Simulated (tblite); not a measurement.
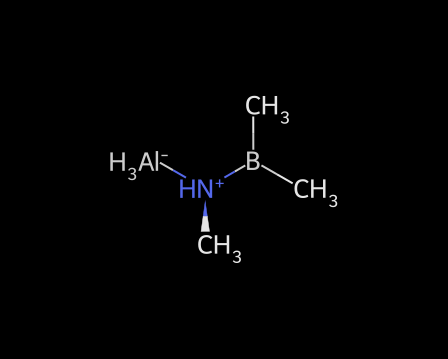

Source: calculation with tblite.

2D structure.

Give its SMILES.

Answer. CB(C)[N@@H+](C)[AlH3-]

What is the molecular formula?

Answer. C3H13AlBN.

An optimisation with GFN2-xTB gave a structure of which point group?

Answer. C1.
